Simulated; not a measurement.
# Molecular dynamics of CH5Ga (part 1 of 3)

CH5Ga, computed with RKS revPBE/def2-mTZVP.

It belongs to a series of runs on one base structure; here: dynamics from the highest image of the converged band. Figures and captions count atoms from 1; the log counts them from 0 in places.

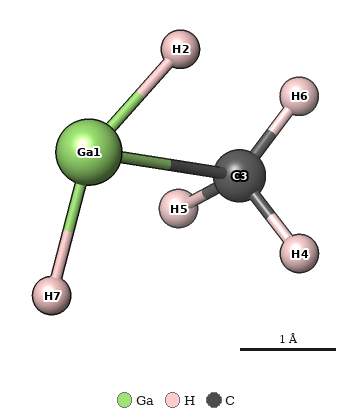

Fig. 1: The starting structure (ball-and-stick view, seen at a tilt; atoms are numbered from 1 in the order of the input). Sticks mark near contacts. Bond lengths as drawn: C–Ga 2.40 Å, C–H 1.10 Å and Ga–H 1.57 to 1.58 Å.

**Input file**
```yaml
crystal:
  periodic: [false, false, false]
  atoms:
    - { symbol: Ga, position_ang: [-0.303993, -0.003931, 0.620509] }
    - { symbol: H, position_ang: [0.858682, 0.336509, 1.613549] }
    - { symbol: C, position_ang: [2.053534, 0.029198, 0.183162] }
    - { symbol: H, position_ang: [2.225607, -0.99687, -0.174225] }
    - { symbol: H, position_ang: [2.116849, 0.751321, -0.64332] }
    - { symbol: H, position_ang: [2.778701, 0.281357, 0.966984] }
    - { symbol: H, position_ang: [-0.519281, -0.397684, -0.889458] }
basis:
  gaussian: { orbitals: def2-mTZVP }
hamiltonian:
  xc: revpbe
md:
  timestep: 0.5
  n_steps: 200
  ensemble: nve
  temperature: 300.0
  initial_velocities: maxwell_boltzmann
  seed: 11086
```

Run as:
```bash
dft run input.yaml --threads 1 --pin off --max-ram 2048MiB --backend cpu --events-out ev --progress --plain --runs-dir out
```

**Log**
```
Engine: dft, x86_64-unknown-linux-gnu
Functional definition: revPBE
  parameter kappa = 1.245
  parameter beta = 0.06672455060314922
  exchange = pbe_x(kappa = kappa, mu = beta*pi^2/3)
  correlation = pbe_c(beta = beta)
779 factors; their error is unknown
mean field evaluation 1: about -53474.4101 eV, gradient 7.8e1 eV
mean field evaluation 2: about -53371.8788 eV, gradient 1.5e2 eV
mean field evaluation 4: about -53486.9878 eV, gradient 2.3e1 eV
mean field evaluation 8: about -53489.6550 eV, gradient 4.4e-1 eV
mean field evaluation 16: about -53489.6181 eV, gradient 1.9e-4 eV
mean field -53489.61811980 eV, -1965.7072093374 hartree, gradient 6.5e-5 eV, S^2 0.000000; 0 other end points of the search recorded, 0 dependent functions left out
the calculation of the forces begins
reference -53489.61816620 eV, -1965.7072110426 hartree; 21, 21 occupied and 49, 49 virtual orbitals, 779 factors
md step     0: t =     0.00 fs  T =   300.0 K  F+E_penalty+E_count = -53489.61811980 eV  E_kin = 0.193890 eV  conserved = -53489.42422980 eV  (28 SCF iters)
these checks for a lower state are left out or cut short: starts, cluster_reference, orbital_swaps, neighbouring_geometries, increment
779 factors; their error is unknown
mean field -53489.61327614 eV, -1965.7070313362 hartree, gradient 1.5e-5 eV, S^2 0.000000; 0 other end points of the search recorded, 0 dependent functions left out
the calculation of the forces begins
reference -53489.61332261 eV, -1965.7070330440 hartree; 21, 21 occupied and 49, 49 virtual orbitals, 779 factors
md step     1: t =     0.50 fs  T =   292.7 K  F+E_penalty+E_count = -53489.61327614 eV  E_kin = 0.189195 eV  conserved = -53489.42408065 eV  (32 SCF iters)
[... from here on the SCF iterations and repeated set-up lines of each step are left out, up to the last step ...]
md step     2: t =     1.00 fs  T =   273.2 K  F+E_penalty+E_count = -53489.60034851 eV  E_kin = 0.176542 eV  conserved = -53489.42380649 eV  (32 SCF iters)
md step     3: t =     1.50 fs  T =   247.5 K  F+E_penalty+E_count = -53489.58347284 eV  E_kin = 0.159979 eV  conserved = -53489.42349381 eV  (33 SCF iters)
md step     4: t =     2.00 fs  T =   223.2 K  F+E_penalty+E_count = -53489.56748731 eV  E_kin = 0.144272 eV  conserved = -53489.42321488 eV  (32 SCF iters)
md step     5: t =     2.50 fs  T =   207.0 K  F+E_penalty+E_count = -53489.55677167 eV  E_kin = 0.133753 eV  conserved = -53489.42301862 eV  (32 SCF iters)
md step     6: t =     3.00 fs  T =   203.5 K  F+E_penalty+E_count = -53489.55443413 eV  E_kin = 0.131502 eV  conserved = -53489.42293206 eV  (31 SCF iters)
md step     7: t =     3.50 fs  T =   214.9 K  F+E_penalty+E_count = -53489.56185246 eV  E_kin = 0.138889 eV  conserved = -53489.42296359 eV  (32 SCF iters)
md step     8: t =     4.00 fs  T =   240.5 K  F+E_penalty+E_count = -53489.57852921 eV  E_kin = 0.155424 eV  conserved = -53489.42310490 eV  (31 SCF iters)
md step     9: t =     4.50 fs  T =   276.8 K  F+E_penalty+E_count = -53489.60223748 eV  E_kin = 0.178908 eV  conserved = -53489.42332946 eV  (32 SCF iters)
md step    10: t =     5.00 fs  T =   318.6 K  F+E_penalty+E_count = -53489.62947537 eV  E_kin = 0.205886 eV  conserved = -53489.42358925 eV  (33 SCF iters)
md step    11: t =     5.50 fs  T =   359.7 K  F+E_penalty+E_count = -53489.65626668 eV  E_kin = 0.232453 eV  conserved = -53489.42381366 eV  (32 SCF iters)
md step    12: t =     6.00 fs  T =   395.1 K  F+E_penalty+E_count = -53489.67929941 eV  E_kin = 0.255381 eV  conserved = -53489.42391815 eV  (32 SCF iters)
md step    13: t =     6.50 fs  T =   423.0 K  F+E_penalty+E_count = -53489.69724091 eV  E_kin = 0.273412 eV  conserved = -53489.42382934 eV  (32 SCF iters)
md step    14: t =     7.00 fs  T =   446.1 K  F+E_penalty+E_count = -53489.71182013 eV  E_kin = 0.288293 eV  conserved = -53489.42352731 eV  (31 SCF iters)
md step    15: t =     7.50 fs  T =   471.9 K  F+E_penalty+E_count = -53489.72804813 eV  E_kin = 0.304965 eV  conserved = -53489.42308298 eV  (31 SCF iters)
md step    16: t =     8.00 fs  T =   511.2 K  F+E_penalty+E_count = -53489.75304449 eV  E_kin = 0.330388 eV  conserved = -53489.42265679 eV  (31 SCF iters)
md step    17: t =     8.50 fs  T =   574.2 K  F+E_penalty+E_count = -53489.79355849 eV  E_kin = 0.371128 eV  conserved = -53489.42243079 eV  (50 SCF iters)
md step    18: t =     9.00 fs  T =   666.4 K  F+E_penalty+E_count = -53489.85322764 eV  E_kin = 0.430724 eV  conserved = -53489.42250392 eV  (31 SCF iters)
md step    19: t =     9.50 fs  T =   786.4 K  F+E_penalty+E_count = -53489.93110727 eV  E_kin = 0.508277 eV  conserved = -53489.42283016 eV  (31 SCF iters)
md step    20: t =    10.00 fs  T =   927.0 K  F+E_penalty+E_count = -53490.02236275 eV  E_kin = 0.599109 eV  conserved = -53489.42325365 eV  (31 SCF iters)
md step    21: t =    10.50 fs  T =  1078.5 K  F+E_penalty+E_count = -53490.12061872 eV  E_kin = 0.697010 eV  conserved = -53489.42360861 eV  (30 SCF iters)
md step    22: t =    11.00 fs  T =  1232.7 K  F+E_penalty+E_count = -53490.22051292 eV  E_kin = 0.796711 eV  conserved = -53489.42380203 eV  (30 SCF iters)
md step    23: t =    11.50 fs  T =  1385.4 K  F+E_penalty+E_count = -53490.31920739 eV  E_kin = 0.895375 eV  conserved = -53489.42383190 eV  (28 SCF iters)
md step    24: t =    12.00 fs  T =  1536.1 K  F+E_penalty+E_count = -53490.41651968 eV  E_kin = 0.992764 eV  conserved = -53489.42375599 eV  (28 SCF iters)
md step    25: t =    12.50 fs  T =  1687.2 K  F+E_penalty+E_count = -53490.51408821 eV  E_kin = 1.090438 eV  conserved = -53489.42364977 eV  (28 SCF iters)
md step    26: t =    13.00 fs  T =  1842.2 K  F+E_penalty+E_count = -53490.61419758 eV  E_kin = 1.190620 eV  conserved = -53489.42357720 eV  (29 SCF iters)
md step    27: t =    13.50 fs  T =  2004.0 K  F+E_penalty+E_count = -53490.71873154 eV  E_kin = 1.295153 eV  conserved = -53489.42357840 eV  (31 SCF iters)
md step    28: t =    14.00 fs  T =  2173.6 K  F+E_penalty+E_count = -53490.82846604 eV  E_kin = 1.404795 eV  conserved = -53489.42367150 eV  (28 SCF iters)
md step    29: t =    14.50 fs  T =  2350.1 K  F+E_penalty+E_count = -53490.94270873 eV  E_kin = 1.518850 eV  conserved = -53489.42385912 eV  (28 SCF iters)
md step    30: t =    15.00 fs  T =  2529.9 K  F+E_penalty+E_count = -53491.05920551 eV  E_kin = 1.635071 eV  conserved = -53489.42413403 eV  (29 SCF iters)
md step    31: t =    15.50 fs  T =  2707.4 K  F+E_penalty+E_count = -53491.17424446 eV  E_kin = 1.749766 eV  conserved = -53489.42447805 eV  (29 SCF iters)
md step    32: t =    16.00 fs  T =  2875.0 K  F+E_penalty+E_count = -53491.28295662 eV  E_kin = 1.858097 eV  conserved = -53489.42485946 eV  (29 SCF iters)
md step    33: t =    16.50 fs  T =  3024.3 K  F+E_penalty+E_count = -53491.37984847 eV  E_kin = 1.954618 eV  conserved = -53489.42522998 eV  (29 SCF iters)
md step    34: t =    17.00 fs  T =  3147.3 K  F+E_penalty+E_count = -53491.45959945 eV  E_kin = 2.034075 eV  conserved = -53489.42552443 eV  (29 SCF iters)
md step    35: t =    17.50 fs  T =  3237.6 K  F+E_penalty+E_count = -53491.51810951 eV  E_kin = 2.092441 eV  conserved = -53489.42566879 eV  (29 SCF iters)
md step    36: t =    18.00 fs  T =  3292.6 K  F+E_penalty+E_count = -53491.55363983 eV  E_kin = 2.128034 eV  conserved = -53489.42560551 eV  (29 SCF iters)
md step    37: t =    18.50 fs  T =  3314.8 K  F+E_penalty+E_count = -53491.56765616 eV  E_kin = 2.142327 eV  conserved = -53489.42532899 eV  (29 SCF iters)
md step    38: t =    19.00 fs  T =  3311.0 K  F+E_penalty+E_count = -53491.56484340 eV  E_kin = 2.139929 eV  conserved = -53489.42491426 eV  (29 SCF iters)
md step    39: t =    19.50 fs  T =  3291.6 K  F+E_penalty+E_count = -53491.55189588 eV  E_kin = 2.127386 eV  conserved = -53489.42451032 eV  (29 SCF iters)
md step    40: t =    20.00 fs  T =  3266.2 K  F+E_penalty+E_count = -53491.53523259 eV  E_kin = 2.110954 eV  conserved = -53489.42427894 eV  (29 SCF iters)
md step    41: t =    20.50 fs  T =  3240.4 K  F+E_penalty+E_count = -53491.51856094 eV  E_kin = 2.094253 eV  conserved = -53489.42430795 eV  (29 SCF iters)
md step    42: t =    21.00 fs  T =  3213.7 K  F+E_penalty+E_count = -53491.50156763 eV  E_kin = 2.077009 eV  conserved = -53489.42455894 eV  (28 SCF iters)
md step    43: t =    21.50 fs  T =  3180.6 K  F+E_penalty+E_count = -53491.48049420 eV  E_kin = 2.055600 eV  conserved = -53489.42489392 eV  (28 SCF iters)
md step    44: t =    22.00 fs  T =  3133.3 K  F+E_penalty+E_count = -53491.45021140 eV  E_kin = 2.025052 eV  conserved = -53489.42515924 eV  (28 SCF iters)
md step    45: t =    22.50 fs  T =  3065.6 K  F+E_penalty+E_count = -53491.40657287 eV  E_kin = 1.981314 eV  conserved = -53489.42525904 eV  (28 SCF iters)
md step    46: t =    23.00 fs  T =  2975.0 K  F+E_penalty+E_count = -53491.34793477 eV  E_kin = 1.922755 eV  conserved = -53489.42518003 eV  (29 SCF iters)
md step    47: t =    23.50 fs  T =  2863.2 K  F+E_penalty+E_count = -53491.27544184 eV  E_kin = 1.850473 eV  conserved = -53489.42496917 eV  (30 SCF iters)
md step    48: t =    24.00 fs  T =  2735.1 K  F+E_penalty+E_count = -53491.19236740 eV  E_kin = 1.767671 eV  conserved = -53489.42469594 eV  (30 SCF iters)
md step    49: t =    24.50 fs  T =  2597.3 K  F+E_penalty+E_count = -53491.10304997 eV  E_kin = 1.678624 eV  conserved = -53489.42442578 eV  (29 SCF iters)
md step    50: t =    25.00 fs  T =  2456.5 K  F+E_penalty+E_count = -53491.01185350 eV  E_kin = 1.587646 eV  conserved = -53489.42420757 eV  (28 SCF iters)
md step    51: t =    25.50 fs  T =  2318.3 K  F+E_penalty+E_count = -53490.92236839 eV  E_kin = 1.498298 eV  conserved = -53489.42407071 eV  (30 SCF iters)
md step    52: t =    26.00 fs  T =  2186.1 K  F+E_penalty+E_count = -53490.83691090 eV  E_kin = 1.412883 eV  conserved = -53489.42402806 eV  (47 SCF iters)
md step    53: t =    26.50 fs  T =  2061.3 K  F+E_penalty+E_count = -53490.75630073 eV  E_kin = 1.332224 eV  conserved = -53489.42407683 eV  (29 SCF iters)
md step    54: t =    27.00 fs  T =  1942.9 K  F+E_penalty+E_count = -53490.67990826 eV  E_kin = 1.255711 eV  conserved = -53489.42419699 eV  (30 SCF iters)
md step    55: t =    27.50 fs  T =  1828.3 K  F+E_penalty+E_count = -53490.60599462 eV  E_kin = 1.181646 eV  conserved = -53489.42434817 eV  (30 SCF iters)
md step    56: t =    28.00 fs  T =  1714.2 K  F+E_penalty+E_count = -53490.53238368 eV  E_kin = 1.107916 eV  conserved = -53489.42446792 eV  (30 SCF iters)
md step    57: t =    28.50 fs  T =  1598.3 K  F+E_penalty+E_count = -53490.45747267 eV  E_kin = 1.032995 eV  conserved = -53489.42447816 eV  (30 SCF iters)
md step    58: t =    29.00 fs  T =  1481.0 K  F+E_penalty+E_count = -53490.38145642 eV  E_kin = 0.957149 eV  conserved = -53489.42430708 eV  (30 SCF iters)
md step    59: t =    29.50 fs  T =  1367.0 K  F+E_penalty+E_count = -53490.30740515 eV  E_kin = 0.883477 eV  conserved = -53489.42392778 eV  (31 SCF iters)
md step    60: t =    30.00 fs  T =  1266.0 K  F+E_penalty+E_count = -53490.24160129 eV  E_kin = 0.818201 eV  conserved = -53489.42339998 eV  (30 SCF iters)
md step    61: t =    30.50 fs  T =  1190.9 K  F+E_penalty+E_count = -53490.19254385 eV  E_kin = 0.769665 eV  conserved = -53489.42287865 eV  (31 SCF iters)
md step    62: t =    31.00 fs  T =  1154.2 K  F+E_penalty+E_count = -53490.16854135 eV  E_kin = 0.745980 eV  conserved = -53489.42256124 eV  (30 SCF iters)
md step    63: t =    31.50 fs  T =  1163.8 K  F+E_penalty+E_count = -53490.17472928 eV  E_kin = 0.752144 eV  conserved = -53489.42258484 eV  (29 SCF iters)
md step    64: t =    32.00 fs  T =  1219.4 K  F+E_penalty+E_count = -53490.21102402 eV  E_kin = 0.788078 eV  conserved = -53489.42294650 eV  (28 SCF iters)
md step    65: t =    32.50 fs  T =  1313.1 K  F+E_penalty+E_count = -53490.27217631 eV  E_kin = 0.848667 eV  conserved = -53489.42350889 eV  (29 SCF iters)
md step    66: t =    33.00 fs  T =  1432.4 K  F+E_penalty+E_count = -53490.34983263 eV  E_kin = 0.925748 eV  conserved = -53489.42408464 eV  (30 SCF iters)
md step    67: t =    33.50 fs  T =  1564.1 K  F+E_penalty+E_count = -53490.43538768 eV  E_kin = 1.010863 eV  conserved = -53489.42452442 eV  (30 SCF iters)
md step    68: t =    34.00 fs  T =  1698.2 K  F+E_penalty+E_count = -53490.52230116 eV  E_kin = 1.097545 eV  conserved = -53489.42475607 eV  (30 SCF iters)
md step    69: t =    34.50 fs  T =  1829.6 K  F+E_penalty+E_count = -53490.60723155 eV  E_kin = 1.182451 eV  conserved = -53489.42478057 eV  (29 SCF iters)
md step    70: t =    35.00 fs  T =  1957.8 K  F+E_penalty+E_count = -53490.69000282 eV  E_kin = 1.265348 eV  conserved = -53489.42465443 eV  (29 SCF iters)
md step    71: t =    35.50 fs  T =  2086.0 K  F+E_penalty+E_count = -53490.77267086 eV  E_kin = 1.348194 eV  conserved = -53489.42447655 eV  (29 SCF iters)
md step    72: t =    36.00 fs  T =  2218.2 K  F+E_penalty+E_count = -53490.85796053 eV  E_kin = 1.433595 eV  conserved = -53489.42436602 eV  (28 SCF iters)
md step    73: t =    36.50 fs  T =  2356.5 K  F+E_penalty+E_count = -53490.94744594 eV  E_kin = 1.523020 eV  conserved = -53489.42442557 eV  (27 SCF iters)
md step    74: t =    37.00 fs  T =  2499.3 K  F+E_penalty+E_count = -53491.04002855 eV  E_kin = 1.615329 eV  conserved = -53489.42469976 eV  (26 SCF iters)
md step    75: t =    37.50 fs  T =  2639.9 K  F+E_penalty+E_count = -53491.13130536 eV  E_kin = 1.706152 eV  conserved = -53489.42515326 eV  (28 SCF iters)
md step    76: t =    38.00 fs  T =  2767.2 K  F+E_penalty+E_count = -53491.21411632 eV  E_kin = 1.788430 eV  conserved = -53489.42568614 eV  (28 SCF iters)
md step    77: t =    38.50 fs  T =  2868.4 K  F+E_penalty+E_count = -53491.28004576 eV  E_kin = 1.853871 eV  conserved = -53489.42617522 eV  (28 SCF iters)
md step    78: t =    39.00 fs  T =  2931.7 K  F+E_penalty+E_count = -53491.32129746 eV  E_kin = 1.894788 eV  conserved = -53489.42650936 eV  (29 SCF iters)
md step    79: t =    39.50 fs  T =  2948.8 K  F+E_penalty+E_count = -53491.33241705 eV  E_kin = 1.905809 eV  conserved = -53489.42660783 eV  (28 SCF iters)
md step    80: t =    40.00 fs  T =  2916.8 K  F+E_penalty+E_count = -53491.31156301 eV  E_kin = 1.885132 eV  conserved = -53489.42643138 eV  (28 SCF iters)
md step    81: t =    40.50 fs  T =  2839.5 K  F+E_penalty+E_count = -53491.26114916 eV  E_kin = 1.835160 eV  conserved = -53489.42598923 eV  (27 SCF iters)
md step    82: t =    41.00 fs  T =  2726.8 K  F+E_penalty+E_count = -53491.18769469 eV  E_kin = 1.762339 eV  conserved = -53489.42535573 eV  (28 SCF iters)
md step    83: t =    41.50 fs  T =  2593.2 K  F+E_penalty+E_count = -53491.10066062 eV  E_kin = 1.675990 eV  conserved = -53489.42467060 eV  (28 SCF iters)
md step    84: t =    42.00 fs  T =  2454.3 K  F+E_penalty+E_count = -53491.01030621 eV  E_kin = 1.586206 eV  conserved = -53489.42409976 eV  (28 SCF iters)
md step    85: t =    42.50 fs  T =  2323.1 K  F+E_penalty+E_count = -53490.92517690 eV  E_kin = 1.501414 eV  conserved = -53489.42376303 eV  (45 SCF iters)
md step    86: t =    43.00 fs  T =  2207.4 K  F+E_penalty+E_count = -53490.85029236 eV  E_kin = 1.426616 eV  conserved = -53489.42367602 eV  (28 SCF iters)
md step    87: t =    43.50 fs  T =  2109.1 K  F+E_penalty+E_count = -53490.78687882 eV  E_kin = 1.363124 eV  conserved = -53489.42375499 eV  (28 SCF iters)
md step    88: t =    44.00 fs  T =  2026.5 K  F+E_penalty+E_count = -53490.73358783 eV  E_kin = 1.309708 eV  conserved = -53489.42387958 eV  (28 SCF iters)
md step    89: t =    44.50 fs  T =  1956.3 K  F+E_penalty+E_count = -53490.68830489 eV  E_kin = 1.264345 eV  conserved = -53489.42395990 eV  (29 SCF iters)
md step    90: t =    45.00 fs  T =  1896.3 K  F+E_penalty+E_count = -53490.64955083 eV  E_kin = 1.225585 eV  conserved = -53489.42396547 eV  (28 SCF iters)
md step    91: t =    45.50 fs  T =  1846.1 K  F+E_penalty+E_count = -53490.61701930 eV  E_kin = 1.193108 eV  conserved = -53489.42391129 eV  (28 SCF iters)
md step    92: t =    46.00 fs  T =  1806.6 K  F+E_penalty+E_count = -53490.59140386 eV  E_kin = 1.167574 eV  conserved = -53489.42382983 eV  (28 SCF iters)
md step    93: t =    46.50 fs  T =  1779.6 K  F+E_penalty+E_count = -53490.57391101 eV  E_kin = 1.150159 eV  conserved = -53489.42375242 eV  (29 SCF iters)
md step    94: t =    47.00 fs  T =  1767.1 K  F+E_penalty+E_count = -53490.56575229 eV  E_kin = 1.142047 eV  conserved = -53489.42370500 eV  (29 SCF iters)
md step    95: t =    47.50 fs  T =  1770.1 K  F+E_penalty+E_count = -53490.56770537 eV  E_kin = 1.143995 eV  conserved = -53489.42371055 eV  (30 SCF iters)
md step    96: t =    48.00 fs  T =  1788.5 K  F+E_penalty+E_count = -53490.57972466 eV  E_kin = 1.155933 eV  conserved = -53489.42379165 eV  (30 SCF iters)
md step    97: t =    48.50 fs  T =  1820.5 K  F+E_penalty+E_count = -53490.60058369 eV  E_kin = 1.176617 eV  conserved = -53489.42396628 eV  (29 SCF iters)
md step    98: t =    49.00 fs  T =  1861.9 K  F+E_penalty+E_count = -53490.62760348 eV  E_kin = 1.203361 eV  conserved = -53489.42424294 eV  (28 SCF iters)
md step    99: t =    49.50 fs  T =  1906.2 K  F+E_penalty+E_count = -53490.65656077 eV  E_kin = 1.231949 eV  conserved = -53489.42461136 eV  (28 SCF iters)
md step   100: t =    50.00 fs  T =  1944.7 K  F+E_penalty+E_count = -53490.68189144 eV  E_kin = 1.256853 eV  conserved = -53489.42503838 eV  (28 SCF iters)
md step   101: t =    50.50 fs  T =  1967.8 K  F+E_penalty+E_count = -53490.69726571 eV  E_kin = 1.271801 eV  conserved = -53489.42546493 eV  (28 SCF iters)
md step   102: t =    51.00 fs  T =  1966.2 K  F+E_penalty+E_count = -53490.69656036 eV  E_kin = 1.270749 eV  conserved = -53489.42581149 eV  (28 SCF iters)
md step   103: t =    51.50 fs  T =  1932.7 K  F+E_penalty+E_count = -53490.67512827 eV  E_kin = 1.249134 eV  conserved = -53489.42599394 eV  (28 SCF iters)
md step   104: t =    52.00 fs  T =  1864.7 K  F+E_penalty+E_count = -53490.63109682 eV  E_kin = 1.205146 eV  conserved = -53489.42595038 eV  (28 SCF iters)
md step   105: t =    52.50 fs  T =  1764.8 K  F+E_penalty+E_count = -53490.56628598 eV  E_kin = 1.140620 eV  conserved = -53489.42566580 eV  (28 SCF iters)
md step   106: t =    53.00 fs  T =  1642.0 K  F+E_penalty+E_count = -53490.48637478 eV  E_kin = 1.061195 eV  conserved = -53489.42517981 eV  (28 SCF iters)
md step   107: t =    53.50 fs  T =  1509.6 K  F+E_penalty+E_count = -53490.40022023 eV  E_kin = 0.975655 eV  conserved = -53489.42456529 eV  (28 SCF iters)
```

Cost: the revPBE/def2-mTZVP dynamics run behind this (7 atoms in its input) needed 5.6 min (wall time) on one thread of Intel Xeon Platinum 8175M (Skylake/Cascade Lake), with a peak memory of 0.14 GiB. The host was shared, and the program was a development build.
